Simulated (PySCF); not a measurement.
F4H3NSi

Input

```
{"job": {"kind": "inter", "xc": "wB97M-D3(BJ)", "basis": "def2-SVPD", "pairs": false}, "charge": 0, "multiplicity": 1, "parts": [{"atoms": "0-4", "charge": 0, "multiplicity": 1}, {"atoms": "5-8", "charge": 0, "multiplicity": 1}]}
F     -1.729313    -0.595752     0.065471
Si    -0.544116     0.525150     0.105575
F      0.687025    -0.508708    -0.160902
F     -0.290907     1.452750    -1.212287
F     -0.015633     1.066057     1.550908
N     -2.074315     1.803942     0.439636
H     -2.627019     1.502996     1.240121
H     -1.725336     2.741483     0.629258
H     -2.689050     1.851315    -0.370631
```

Command:

```sh
OMP_NUM_THREADS=1 python cluster_run.py task.json out
```

Geometry: PBE0-D3(BJ)/def2-SVPD.

All numbers below come from wB97M-D3(BJ)/def2-SVPD, SCF density, gas phase in PySCF.

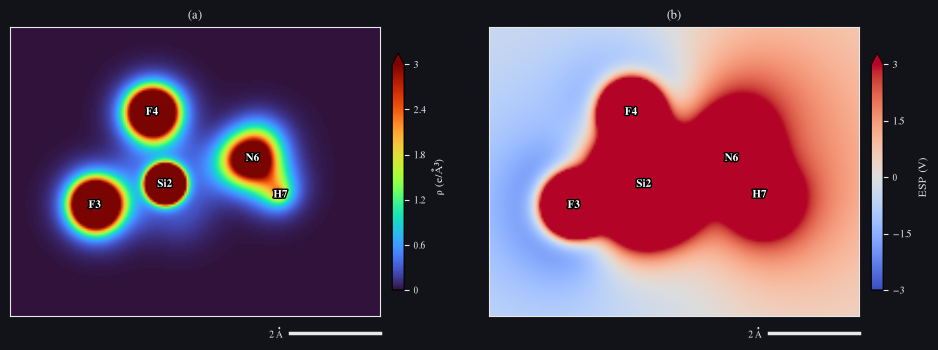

Figure 1. (a) total electron density; (b) electrostatic potential on the plane of atoms Si2, N6 and H7.

What do the fields say about this system?

The plane passes through Si, F, N and H nuclei.
Si–F (1.63 Å): ρ at the midpoint is about 1 e/Å³.
Si–N (2.02 Å): ρ is about 0.62 e/Å³ halfway.
N–H (1.02 Å): ρ at the midpoint is about 2.9 e/Å³.
In this plane, outside the dense part of the molecule, the potential is most negative (−1.7 V) near F3.

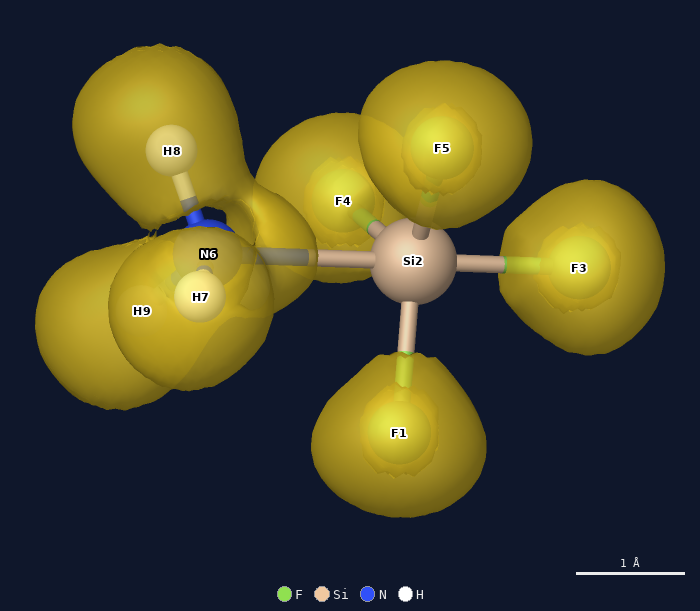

Figure 2. Isosurface of the ELF at 0.75 (yellow), seen at a tilt. Core shells and regions of very low density are left out.

What do the ELF domains correspond to?

The ELF exceeds this value in four regions wrapped around F (its lone pairs, merged into a ring or cap) and one joined region spread over several atoms (H, N), in which their bonds and any lone pairs are merged.


Si–F (1.63 Å): the ELF peaks at about 0.85 in the valence shell of F, 0.6 Å from its nucleus, and is about 0.55 at the midpoint. Si–N (2.02 Å): the ELF peaks at about 0.95 between the atoms: a polar covalent bond.

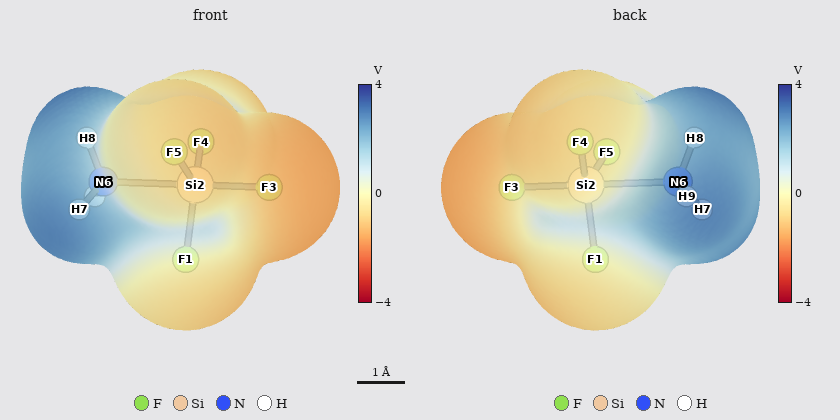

Figure 3. The molecular electrostatic potential painted on the density surface at 0.002 e/bohr³, seen from the front and from behind; the colour scale runs from red (negative) to blue (positive).

Where is the surface potential most negative and most positive?

The most negative region (about −1.6 V, or −37 kcal/mol for a unit charge) lies over F3, the most positive (about +3.0 V, or +69 kcal/mol for a unit charge) over H7, H8 and H9.

What dipole moment does the calculation give?

Its dipole moment is 6.52 D.

Timing: the PySCF run behind this (9 atoms in its input) took 40 s of wall time on one thread of Arm Neoverse V1, with a peak memory of 0.77 GiB. The host was shared with other jobs.
